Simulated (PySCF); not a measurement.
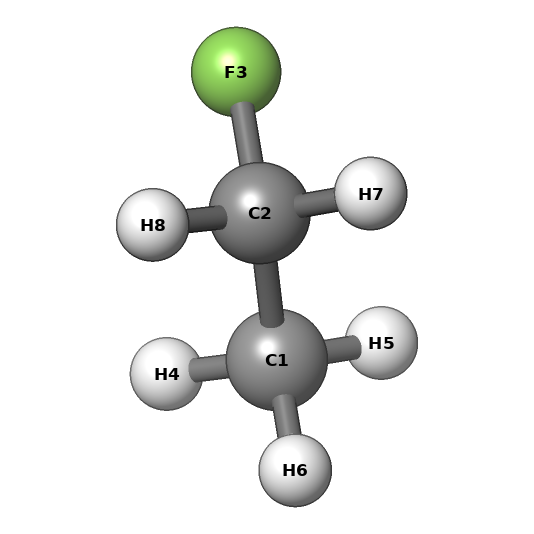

The geometry was computed by an optimisation with GFN2-xTB. No frequency run is at hand to confirm it as a minimum. Method: delta-SCF UKS SCAN, pcX-2 on the ionised atom, pcseg-1 elsewhere, spin-free X2C (PySCF 2.14.0).

Give the core-electron binding energies (to vacuum) of C1 1s, C2 1s, F3 1s.

| atom | level | binding energy (eV) |
| --- | --- | --- |
| C1 | 1s | 291.1 |
| C2 | 1s | 293.2 |
| F3 | 1s | 692.4 |

Time and hardware: the PySCF run behind this (8 atoms in its input) needed 9.5 s (wall time) on one thread (processor not recorded).
